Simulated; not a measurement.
# Si5Sn: from a guess to a relaxed structure, part 2 of 4

The task: take a trial cell of Si5Sn to zero force and stress.

DFT PBE, scalar-relativistic, plane waves, PAW.

**4. Full relaxation**

The end of the coarse run is made exact in the group found at a tolerance of 0.06 Å and reduced to its primitive cell.

input.yaml reads:

```yaml
crystal:
  lattice:
    - [5.0953091636, 0.0, 0.0]
    - [-2.5476545818, 4.4126671758, 0.0]
    - [0.0, 0.0, 4.6607714984]
  atoms:
    - { symbol: Si, position: [0.5, 0.5, 0.5] }
    - { symbol: Si, position: [0.0, 0.5, 0.5] }
    - { symbol: Si, position: [0.5, 0.0, 0.5] }
    - { symbol: Si, position: [0.6666666667, 0.3333333333, 0.0] }
    - { symbol: Si, position: [0.3333333333, 0.6666666667, 0.0] }
    - { symbol: Sn, position: [0.0, 0.0, 0.0] }
basis:
  ecutwfc: 420
kpoints:
  mp_grid: { grid: [12, 12, 8] }
hamiltonian:
  xc: pbe
scf:
  occupations: { method: gaussian, width: 0.1 }
output:
  forces: true
  stress: true
  eigenvalues: true
  write_density: true
  write_potential: true
  elf: true
  volumetric_format: npy
relax:
  adjacent_minimum: "off"
  f_tol: 0.01
  max_steps: 80
  cell: { stress_tol: 0.05 }
```

Run with:

```
dft run input.yaml --threads 1 --pin off --max-ram 2560MiB --backend cpu --events-out ev --progress --plain --runs-dir out
```

The log of the run:

```text
Warning: RAYON_NUM_THREADS=1 ignored (pool sized by the plan → 1); use --threads N
Engine: dft, x86_64-unknown-linux-gnu
Pseudopotentials: kind: paw
Pseudopotential: Si, paw, valence charge 4, recommended cutoff 420 eV (normal), Si.paw
Pseudopotential: Sn, paw, valence charge 14, recommended cutoff 420 eV (normal), Sn.paw
Functional definition: PBE
  parameter kappa = 0.804
  parameter beta = 0.06672455060314922
  exchange = pbe_x(kappa = kappa, mu = beta*pi^2/3)
  correlation = pbe_c(beta = beta)
Crystal: 6 atoms, lattice volume = 104.792 Å³
Basis set: ecut = 420 eV, 2085 PW (Γ), exchange–correlation on 72×72×64 points (8 copies of the dense FFT grid, shifted against one another)
Bands: 23, of which v1, the nominal top of the filled ones, is band 17 counted from 1 (16 counted from 0)
Symmetry: 24 space group operations
Space group: P6/mmm (ITA 191), of the structure as read, at distance tolerance 4.7e-5 Å
k-points: 95 of 1152
Non-local potential: Si, projectors of the file, l = 0: 2, l = 1: 2, l = 2: 2
Non-local potential: Sn, projectors of the file, l = 0: 2, l = 1: 2, l = 2: 2, l = 3: 2
PAW form: soft (Blöchl's): semilocal exchange-correlation on the pseudo side does not see the compensation charge
PAW one-centre angular grid: Si, 110 points (default); XC on 64 Gauss nodes
PAW one-centre angular grid: Sn, 590 points (default); XC on 64 Gauss nodes
Initial density: superposition of atomic densities (neutral atoms: chi_scale 0, normalization atom), corrected by the library's trained network
Initial wavefunctions: pseudopotential atomic-orbital guess
Functional: x = pbe(κ = 0.804, μ = 0.2195149727645171), c = pbe(β = 0.06672455060314922)
SCF iter   1: F=—  HF=-9200.053229 eV  |F-HF|=—  |Δ(HF+E_count)|=         —  Δρ=2.33e-3  dr2=1.43e-2  ethr=1.77e-3  ⟨swp⟩=6.9  Hψ=11954  notcnv=0
preconditioner: auto → Kerker (q_TF=auto, 2.262 Å⁻¹)  [metal: Δε(μ)=0.023 eV  Ē_g=7.377 eV  σ=0.100 eV  W_gap=0.13  n_scr=20 (ndim 8)  ℏωp=17.8 eV  f_vac=0.000  D(μ)=3.33/eV (n_scr^D=20)]
SCF iter   2: F=—  HF=-9200.050699 eV  |F-HF|=—  |Δ(HF+E_count)|=   2.53e-3  Δρ=1.28e-3  dr2=3.96e-3  ethr=4.21e-5  ⟨swp⟩=2.0  Hψ=4042  notcnv=0  defer=1
SCF iter   3: F=—  HF=-9200.049965 eV  |F-HF|=—  |Δ(HF+E_count)|=   7.34e-4  Δρ=3.36e-4  dr2=2.01e-4  ethr=1.16e-5  ⟨swp⟩=2.6  Hψ=2986  notcnv=0  defer=1
SCF iter   4: F=—  HF=-9200.049908 eV  |F-HF|=—  |Δ(HF+E_count)|=   5.73e-5  Δρ=8.54e-5  dr2=5.55e-6  ethr=5.91e-7  ⟨swp⟩=2.1  Hψ=3662  notcnv=0  defer=1
SCF iter   5: F=—  HF=-9200.049881 eV  |F-HF|=—  |Δ(HF+E_count)|=   2.75e-5  Δρ=1.40e-5  dr2=1.94e-7  ethr=1.63e-8  ⟨swp⟩=2.0  Hψ=3721  notcnv=0  defer=1
SCF iter   6: F=-9200.049881 eV  HF=-9200.049881 eV  |F-HF|=4.98e-10  |Δ(HF+E_count)|=   2.01e-8  Δρ=3.86e-6  dr2=2.35e-8  ethr=2.94e-10  ⟨swp⟩=12.0  Hψ=16898  notcnv=0
SCF 1 converged in 6 iterations: F = -9200.049881 eV  dr2 = 2.35e-8
relax step   1: F+E_penalty+E_count = -9200.04988062 eV  Δ(F+E_penalty+E_count) = +0.000e0 eV  max|allowed force component| = 2.082e-17 eV/Å  Δτ_max = 0.0000 Å  P = +0.526 GPa  Ω = 104.792 Å³  (6 SCF iters, dr2 threshold 1.00e-7 eV, accepted)
Crystal: 6 atoms, lattice volume = 105.226 Å³
Initial density: handed on by an earlier stage of this run
Initial wavefunctions: those handed on with the density
iter 1 solved again at ethr=4.11e-6 eV; its pass at ethr=3.10e-3 eV (dr2=1.40e-3 eV) is discarded
SCF iter   1: F=—  HF=-9200.069437 eV  |F-HF|=—  |Δ(HF+E_count)|=         —  Δρ=1.03e-3  dr2=1.43e-3  ethr=4.11e-6  ⟨swp⟩=1.3  Hψ=13365  notcnv=0
preconditioner: auto → Kerker (q_TF=auto, 2.260 Å⁻¹)  [metal: Δε(μ)=0.021 eV  Ē_g=7.363 eV  σ=0.100 eV  W_gap=0.12  n_scr=20 (ndim 8)  ℏωp=17.7 eV  f_vac=0.000  D(μ)=2.80/eV (n_scr^D=20)]
SCF iter   2: F=—  HF=-9200.069143 eV  |F-HF|=—  |Δ(HF+E_count)|=   2.95e-4  Δρ=6.30e-4  dr2=5.07e-4  ethr=4.11e-6  ⟨swp⟩=1.0  Hψ=2185  notcnv=0
SCF iter   3: F=—  HF=-9200.068962 eV  |F-HF|=—  |Δ(HF+E_count)|=   1.81e-4  Δρ=5.89e-5  dr2=5.31e-6  ethr=1.49e-6  ⟨swp⟩=2.4  Hψ=3266  notcnv=0
SCF iter   4: F=—  HF=-9200.068962 eV  |F-HF|=—  |Δ(HF+E_count)|=   2.12e-7  Δρ=2.08e-5  dr2=7.91e-7  ethr=1.76e-9  ⟨swp⟩=11.7  Hψ=17865  notcnv=0
SCF iter   5: F=-9200.068962 eV  HF=-9200.068962 eV  |F-HF|=9.00e-9  |Δ(HF+E_count)|=   4.91e-8  Δρ=5.76e-6  dr2=7.43e-8  ethr=1.76e-9  ⟨swp⟩=9.1  Hψ=14299  notcnv=0
SCF 2 converged in 5 iterations: F = -9200.068962 eV  dr2 = 7.43e-8
relax step   2: F+E_penalty+E_count = -9200.06896185 eV  Δ(F+E_penalty+E_count) = -1.908e-2 eV  max|allowed force component| = 1.850e-17 eV/Å  Δτ_max = 0.0000 Å  P = -0.004 GPa  Ω = 105.226 Å³  energy of the carried Pulay correction = -7.107e-5 eV  (5 SCF iters, dr2 threshold 6.00e-7 eV, accepted)
Crystal: 6 atoms, lattice volume = 105.002 Å³
Basis set: ecut = 420 eV, 2073 PW (Γ), exchange–correlation on 72×72×64 points (8 copies of the dense FFT grid, shifted against one another)
iter 1 solved again at ethr=4.81e-6 eV; its pass at ethr=3.10e-3 eV (dr2=1.64e-3 eV) is discarded
SCF iter   1: F=—  HF=-9200.096580 eV  |F-HF|=—  |Δ(HF+E_count)|=         —  Δρ=1.20e-3  dr2=1.76e-3  ethr=4.81e-6  ⟨swp⟩=2.1  Hψ=14129  notcnv=0
preconditioner: auto → Kerker (q_TF=auto, 2.261 Å⁻¹)  [metal: Δε(μ)=0.034 eV  Ē_g=7.377 eV  σ=0.100 eV  W_gap=0.19  n_scr=20 (ndim 8)  ℏωp=17.8 eV  f_vac=0.000  D(μ)=2.45/eV (n_scr^D=20)]
SCF iter   2: F=—  HF=-9200.096222 eV  |F-HF|=—  |Δ(HF+E_count)|=   3.58e-4  Δρ=7.42e-4  dr2=6.72e-4  ethr=4.81e-6  ⟨swp⟩=1.0  Hψ=2185  notcnv=0
SCF iter   3: F=—  HF=-9200.096014 eV  |F-HF|=—  |Δ(HF+E_count)|=   2.08e-4  Δρ=4.94e-5  dr2=2.41e-6  ethr=1.98e-6  ⟨swp⟩=2.4  Hψ=3281  notcnv=0
SCF iter   4: F=—  HF=-9200.095984 eV  |F-HF|=—  |Δ(HF+E_count)|=   3.05e-5  Δρ=1.31e-5  dr2=1.63e-7  ethr=1.76e-9  ⟨swp⟩=11.6  Hψ=17971  notcnv=0
SCF iter   5: F=-9200.095984 eV  HF=-9200.095984 eV  |F-HF|=3.87e-9  |Δ(HF+E_count)|=   9.64e-9  Δρ=2.90e-6  dr2=9.63e-9  ethr=4.78e-10  ⟨swp⟩=6.8  Hψ=14324  notcnv=0
SCF 3 converged in 5 iterations: F = -9200.095984 eV  dr2 = 9.63e-9
relax step   3: F+E_penalty+E_count = -9200.09598351 eV  Δ(F+E_penalty+E_count) = -2.702e-2 eV  max|allowed force component| = 6.746e-18 eV/Å  Δτ_max = 0.0000 Å  P = -0.082 GPa  Ω = 105.002 Å³  energy of the carried Pulay correction = -1.252e-5 eV  (5 SCF iters, dr2 threshold 6.00e-7 eV, accepted)
[... 12 lines left out ...]
relax step   4: F+E_penalty+E_count = -9200.20699698 eV  Δ(F+E_penalty+E_count) = -1.110e-1 eV  max|allowed force component| = 1.947e-17 eV/Å  Δτ_max = 0.0000 Å  P = +0.291 GPa  Ω = 103.975 Å³  energy of the carried Pulay correction = +2.400e-4 eV  (5 SCF iters, dr2 threshold 6.00e-7 eV, accepted)
[... 10 lines left out ...]
relax step   5: F+E_penalty+E_count = -9200.20616555 eV  Δ(F+E_penalty+E_count) = +8.314e-4 eV  max|allowed force component| = 1.947e-17 eV/Å  Δτ_max = 0.0000 Å  P = -0.429 GPa  Ω = 105.011 Å³  energy of the carried Pulay correction = +4.249e-5 eV  (5 SCF iters, dr2 threshold 2.77e-7 eV, rejected (line search))
[... 11 lines left out ...]
relax step   6: F+E_penalty+E_count = -9200.20721418 eV  Δ(F+E_penalty+E_count) = -2.172e-4 eV  max|allowed force component| = 1.214e-17 eV/Å  Δτ_max = 0.0000 Å  P = -0.051 GPa  Ω = 104.453 Å³  energy of the carried Pulay correction = +1.473e-4 eV  (7 SCF iters, accepted)
[... 9 lines left out ...]
relax step   7: F+E_penalty+E_count = -9200.20689758 eV  Δ(F+E_penalty+E_count) = +3.166e-4 eV  max|allowed force component| = 6.939e-18 eV/Å  Δτ_max = 0.0000 Å  P = -0.049 GPa  Ω = 104.466 Å³  energy of the carried Pulay correction = +1.478e-4 eV  (4 SCF iters, dr2 threshold 1.23e-7 eV, rejected (line search))
[... 12 lines left out ...]
relax step   8: F+E_penalty+E_count = -9200.20730827 eV  Δ(F+E_penalty+E_count) = -9.409e-5 eV  max|allowed force component| = 1.079e-17 eV/Å  Δτ_max = 0.0000 Å  P = +0.000 GPa  Ω = 104.385 Å³  energy of the carried Pulay correction = +1.613e-4 eV  (7 SCF iters, accepted)
Basis set: ecut = 420 eV, 2037 PW (Γ), exchange–correlation on 72×72×60 points (8 copies of the dense FFT grid, shifted against one another)
Initial wavefunctions: pseudopotential atomic-orbital guess (no wavefunctions were taken with the density)
iter 1 solved again at ethr=3.42e-7 eV; its pass at ethr=3.10e-3 eV (dr2=1.16e-4 eV) is discarded
SCF iter   1: F=—  HF=-9200.208042 eV  |F-HF|=—  |Δ(HF+E_count)|=         —  Δρ=5.78e-5  dr2=3.77e-7  ethr=3.42e-7  ⟨swp⟩=3.1  Hψ=17339  notcnv=0
preconditioner: auto → Kerker (q_TF=auto, 2.263 Å⁻¹)  [metal: Δε(μ)=0.000 eV  Ē_g=7.427 eV  σ=0.100 eV  W_gap=0.00  n_scr=20 (ndim 8)  ℏωp=17.8 eV  f_vac=0.000  D(μ)=2.71/eV (n_scr^D=20)]
SCF iter   2: F=—  HF=-9200.208023 eV  |F-HF|=—  |Δ(HF+E_count)|=   1.93e-5  Δρ=3.05e-5  dr2=1.06e-7  ethr=1.11e-9  ⟨swp⟩=2.1  Hψ=3794  notcnv=0
SCF iter   3: F=—  HF=-9200.208024 eV  |F-HF|=—  |Δ(HF+E_count)|=   9.29e-7  Δρ=2.35e-6  dr2=1.44e-9  ethr=3.10e-10  ⟨swp⟩=2.0  Hψ=3814  notcnv=0
SCF iter   4: F=—  HF=-9200.208024 eV  |F-HF|=—  |Δ(HF+E_count)|=   2.63e-9  Δρ=5.56e-7  dr2=1.42e-10  ethr=4.23e-12  ⟨swp⟩=2.0  Hψ=3801  notcnv=0
SCF iter   5: F=-9200.208024 eV  HF=-9200.208024 eV  |F-HF|=5.46e-12  |Δ(HF+E_count)|=  6.18e-11  Δρ=1.13e-7  dr2=9.74e-12  ethr=1.00e-12  ⟨swp⟩=6.9  Hψ=10963  notcnv=0
SCF 9 converged in 5 iterations: F = -9200.208024 eV  dr2 = 9.74e-12
relax step   9: F+E_penalty+E_count = -9200.20802362 eV  Δ(F+E_penalty+E_count) = -7.154e-4 eV  max|allowed force component| = 6.746e-18 eV/Å  Δτ_max = 0.0000 Å  P = +0.004 GPa  Ω = 104.385 Å³  stress off target by 1.26e-2 GPa  SCF on the basis re-selected at this cell (its energy is not comparable with the rows above)  (5 SCF iters)
basis re-selected at this cell: Δ(F+E_penalty+E_count) = -7.154e-4 eV, ΔP = +0.004 GPa vs the last step (what re-selecting the basis moved, of the pressure what is left beyond the Pulay correction that the steps carried, after the strain that the cell walked since its last selection, with what the two solves' SCF thresholds leave and, on support functions, any second-order correction that the steps lacked; it is no measure of the basis error at this ecutwfc). The dense FFT grid was sized anew with the basis: this SCF ran on 36×36×30 points, the steps before it on 36×36×32, so part of this shift can come from that change (see relax.cell in the input reference). This SCF's stress stands 1.26e-2 GPa from its target on what of the cell is left free (relax.cell.stress_tol is 5.00e-2 GPa) and its largest allowed force component is 6.75e-18 eV/Å (relax.f_tol is 1.00e-2 eV/Å): within both
SCF converged after 5 iterations
Free energy (F): -9200.208024 eV
Harris-Foulkes:  -9200.208024 eV  (|F-HF|=5.46e-12)
Internal energy: -9200.194470 eV  (E = F + TS)
E sigma→0 (E₀):  -9200.201247 eV
Entropy (-TS):   -0.013554 eV (-2.259 meV/atom)
Fermi energy:    10.076446 eV
--- Per-component energies (eV) ---
  E_band       = -3.288982
  E_kinetic    = 387.810963
  E_local      = -1094.345224  (includes V_loc(G=0)·N_el)
  E_nonlocal   = 94.702720
  E_hartree    = 651.824635
  E_xc         = -661.783863
  E_vxc        = -333.737238  (∫ρ·V_xc dr)
  E_paw        = -6694.975664  (= ΣΔE_a)
  E_vpaw       = -361.369513  (= ΣTr[D̂ρ^β])
  E_aug_tail   = 0.000034  (compensation charges beyond the density's cutoff)
  E_ewald      = -1883.428069
  E_smearing   = -0.013554  (= −TS)
  E_closure    = 0.000000  (closes the sum)
  Σ components = -9200.208024   (vs F -9200.208024, Δ=0.00e0)
--- Forces (eV/Å), atoms counted from 1 ---
  atom   1  Si     0.00000000     0.00000000     0.00000000
  atom   2  Si    -0.00000000     0.00000000     0.00000000
  atom   3  Si     0.00000000    -0.00000000     0.00000000
  atom   4  Si     0.00000000    -0.00000000     0.00000000
  atom   5  Si     0.00000000     0.00000000    -0.00000000
  atom   6  Sn     0.00000000     0.00000000     0.00000000
  max |Σ_I F_I| component: 6.94e-18 eV/Å
--- Stress (GPa, compression-positive) ---
        0.012346       0.000000       0.000000
        0.000000       0.012346      -0.000000
        0.000000      -0.000000      -0.012551
  P = ⅓ Tr σ = 0.0040 GPa (0.040 kbar)
--- Band table (eV; the first three rows and the last of 95) ---
  k-point 0: bands = ["-11.6133", "-11.5915", "-11.5915", "-11.5866", "-11.5866", "-3.4530", "1.7799", "3.3462", "3.3462", "3.5164", "4.2364", "5.2207", "5.2207", "5.5358", "9.0058", "9.4018", "10.3666", "10.3666", "11.0987", "11.0987", "11.6191", "11.6191", "12.6308"]
  k-point 1: bands = ["-11.6117", "-11.5921", "-11.5921", "-11.5865", "-11.5865", "-3.3321", "1.8946", "2.3228", "3.4577", "3.4577", "4.6755", "5.3432", "5.3432", "6.5932", "7.5019", "9.0285", "9.0285", "10.7926", "10.7926", "11.1079", "11.6934", "12.6296", "12.6296"]
  k-point 2: bands = ["-11.6079", "-11.5936", "-11.5936", "-11.5862", "-11.5862", "-2.9707", "0.8625", "2.2357", "3.7874", "3.7874", "4.9909", "5.7090", "5.7090", "6.0339", "7.5969", "7.5969", "8.6195", "9.4562", "9.4562", "10.3726", "13.1760", "14.6231", "14.6231"]
  k-point 94: bands = ["-11.5999", "-11.5969", "-11.5969", "-11.5847", "-11.5847", "-0.0850", "-0.0850", "0.6955", "0.6955", "1.8435", "2.9092", "7.5949", "7.8043", "7.8043", "8.4252", "8.4252", "8.8393", "12.9286", "13.1746", "13.7936", "13.7936", "13.8256", "13.8256"]
--- Relaxed structure (8 steps of the walk, 6 accepted, 1 SCFs on fresh bases) ---
  F+E_penalty+E_count = -9200.20802362 eV   max|allowed force component| = 6.746e-18 eV/Å   (the final SCF, on the basis selected at the relaxed cell)
  cell:  # Å, volume = 104.3853 Å³
    - [5.275200406693525, -2.218054699339271e-33, 5.550557214377843e-34]
    - [-2.6376002033467625, 4.568457562250594, -2.8870386257308045e-18]
    - [3.8078963465837554e-34, -3.0493637533690405e-18, 4.331424361401051]
  atoms:
    - { symbol: Si, position: [0.5, 0.5, 0.5] }
    - { symbol: Si, position: [2.792244614642721e-17, 0.5, 0.5] }
    - { symbol: Si, position: [0.49999999999999994, 0.0, 0.5] }
    - { symbol: Si, position: [0.6666666666666667, 0.33333333333333337, 0.0] }
    - { symbol: Si, position: [0.33333333333333337, 0.6666666666666669, -9.62964972193618e-35] }
    - { symbol: Sn, position: [-3.351341244292832e-35, -1.6120792903313523e-35, -2.3182538441796384e-69] }
```

It took 3.3 min on 1 thread of Intel Xeon Platinum 8259CL at 2.50GHz (Skylake/Cascade Lake), shared host; peak memory 0.57 GiB.

Step by step:

| step | energy from step 1 (eV/cell) | largest force component (eV/Å) | pressure (GPa) | volume (Å³) |
| --- | --- | --- | --- | --- |
| 1 | 0.0000 | 0.0000 | 0.53 | 104.79 |
| 2 | -0.0191 | 0.0000 | 0.00 | 105.23 |
| 3 | -0.0461 | 0.0000 | -0.08 | 105.00 |
| 4 | -0.1571 | 0.0000 | 0.29 | 103.98 |
| 5 | -0.1563 | 0.0000 | -0.43 | 105.01 |
| 6 | -0.1573 | 0.0000 | -0.05 | 104.45 |
| 7 | -0.1570 | 0.0000 | -0.05 | 104.47 |
| 8 | -0.1574 | 0.0000 | 0.00 | 104.39 |
| 9 | -0.1581 | 0.0000 | 0.00 | 104.39 |

Step 1 is the start. Step 9 repeats the geometry before it on a plane-wave basis chosen anew for that cell, so its energy need not be comparable with the rows above. Steps 5, 7 were tried and not accepted.

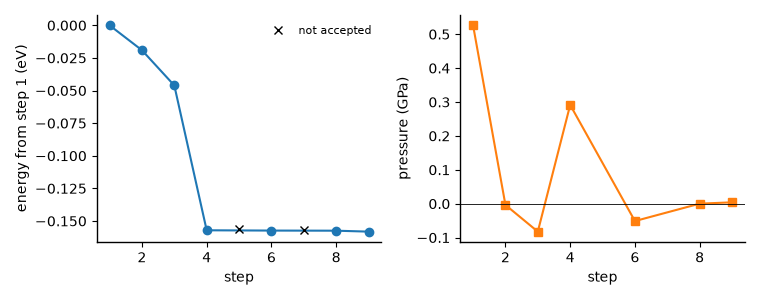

Energy and pressure along the relaxation.

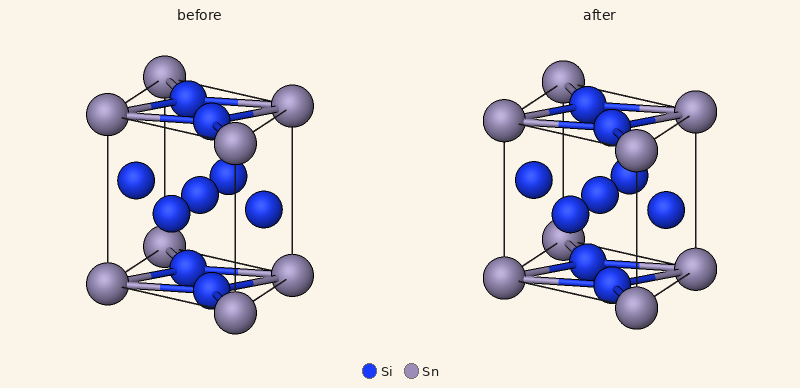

Before and after, at one scale.

|  | before | after | change |
| --- | --- | --- | --- |
| a (Å) | 5.095 | 5.275 | +3.5 % |
| b (Å) | 5.095 | 5.275 | +3.5 % |
| c (Å) | 4.661 | 4.331 | -7.1 % |
| volume (Å³/atom) | 17.47 | 17.40 | -0.4 % |
| shortest distance (Å) | 2.548 | 2.638 | +3.5 % |
| space group (0.01 Å) | P6/mmm | P6/mmm | same |

The run keeps the 24 symmetry operations of the start, so it could not have lowered the symmetry.

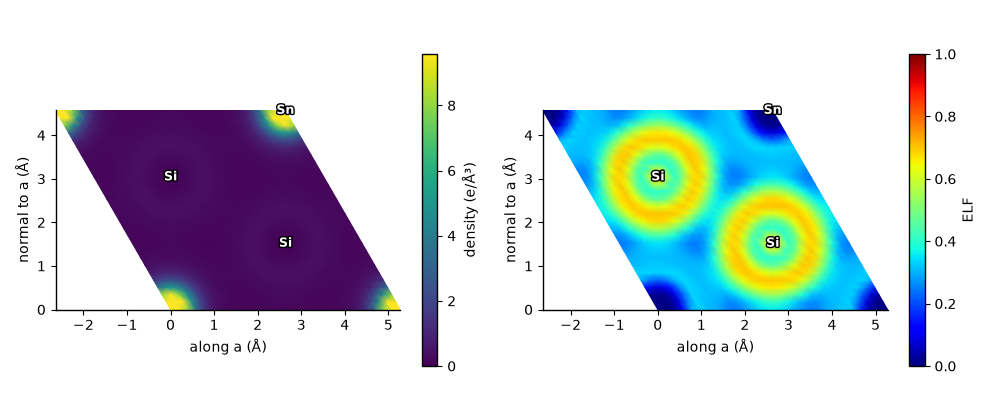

Density (left) and ELF (right) in a lattice plane of the grid's cell (edges 5.28 and 5.28 Å, at 0.000 of the third edge), which holds Si and Sn. Only atoms in the plane are labelled; the density scale stops at 9.58 e/Å³. Both are smooth fields of the valence electrons: close to the nuclei they are not physical.

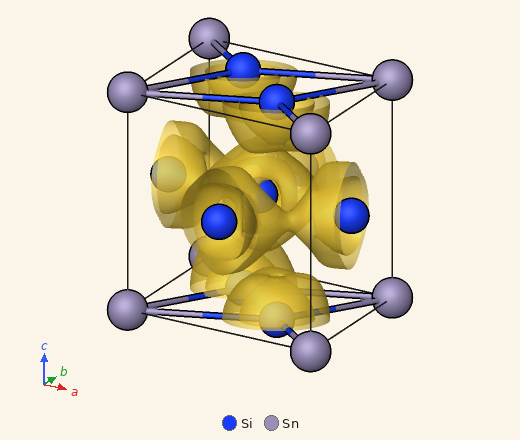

Surface of ELF = 0.65, drawn in one cell.

Maxima of ELF outside the ion cores: 0.76 on the Si–Si line, 0.9 Å from Si; 0.71 in the shell around Si, 0.9 Å from Si.

**5. Changed: preconditioner none**

input.yaml reads:

```yaml
crystal:
  lattice:
    - [5.2752004067, 0.0, 0.0]
    - [-2.6376002033, 4.5684575623, 0.0]
    - [0.0, 0.0, 4.3314243614]
  atoms:
    - { symbol: Si, position: [0.5, 0.5, 0.5] }
    - { symbol: Si, position: [0.0, 0.5, 0.5] }
    - { symbol: Si, position: [0.5, 0.0, 0.5] }
    - { symbol: Si, position: [0.6666666667, 0.3333333333, 0.0] }
    - { symbol: Si, position: [0.3333333333, 0.6666666667, 0.0] }
    - { symbol: Sn, position: [0.0, 0.0, 0.0] }
basis:
  ecutwfc: 420
kpoints:
  mp_grid: { grid: [12, 12, 8] }
hamiltonian:
  xc: pbe
scf:
  occupations: { method: gaussian, width: 0.1 }
  mixing: { preconditioner: none }
output:
  forces: true
  eigenvalues: true
  stress: true
```

Run with:

```
dft run input.yaml --threads 1 --pin off --max-ram 2560MiB --backend cpu --events-out ev --progress --plain --runs-dir out
```

The log of the run, shortened:

```text
Warning: RAYON_NUM_THREADS=1 ignored (pool sized by the plan → 1); use --threads N
[...]
Pseudopotentials: kind: paw
Pseudopotential: Si, paw, valence charge 4, recommended cutoff 420 eV (normal), Si.paw
Pseudopotential: Sn, paw, valence charge 14, recommended cutoff 420 eV (normal), Sn.paw
Functional definition: PBE
[...]
Crystal: 6 atoms, lattice volume = 104.385 Å³
[...]
  atom   3  Si    -0.00000000     0.00000000     0.00000000
  atom   4  Si     0.00000000     0.00000000     0.00000000
  atom   5  Si    -0.00000000    -0.00000000     0.00000000
  atom   6  Sn     0.00000000     0.00000000     0.00000000
[...]
--- Stress (GPa, compression-positive) ---
        0.012329      -0.000000       0.000000
        0.000000       0.012329      -0.000000
        0.000000      -0.000000      -0.013215
  P = ⅓ Tr σ = 0.0038 GPa (0.038 kbar)
--- Band table (eV; the first three rows and the last of 95) ---
[... band rows left out ...]
[...]
```

It took 14 s on 1 thread of Intel Xeon Platinum 8259CL at 2.50GHz (Skylake/Cascade Lake), shared host; peak memory 0.52 GiB.

```tsv
run	ending	energy change	pressure (GPa)	gap (eV)	force (eV/Å)	cycles	time
step 4	converged	0	0.0	0.00	0.00	-	3.3 min
variant	converged	0.0 meV/atom	0.0	0.00	0.00	7	14 s
```

The changed mixing doesn't alter the result here (within 0.5 meV/atom).

(Part 2 of 4 ends here.)
